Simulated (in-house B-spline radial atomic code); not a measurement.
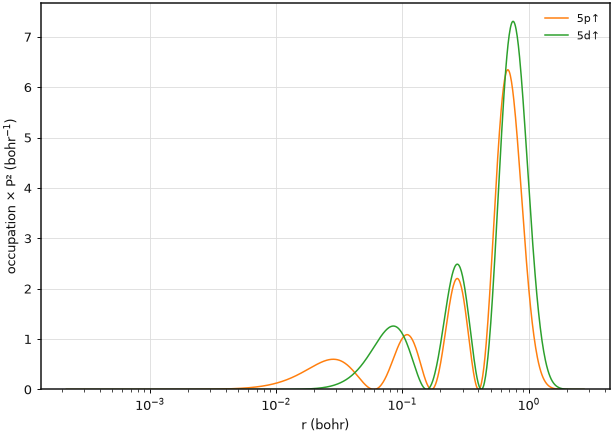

The U²⁰⁺ ion in the configuration [Xe] 4f14 5d4 (high spin). Computed with an in-house B-spline radial code: scalar-relativistic (spin-free one-electron X2C) revTPSS, spin-polarised, spherical fractional occupations, Fermi nucleus, basis-set limit. Radial functions and radii carry no picture-change correction.

The plot shows the radial probability densities P² of 5p up and 5d up, each times its occupation.

Read the plot.

Answer. 5p up: outer maximum at 0.684 bohr, ⟨r⟩ = 0.709 bohr, 3 nodes, eigenvalue −603.2 eV; 5d up: outer maximum at 0.753 bohr, ⟨r⟩ = 0.786 bohr, 2 nodes, eigenvalue −481.0 eV.

The calculation behind this took 0.35 s of wall time on one thread (processor not recorded).
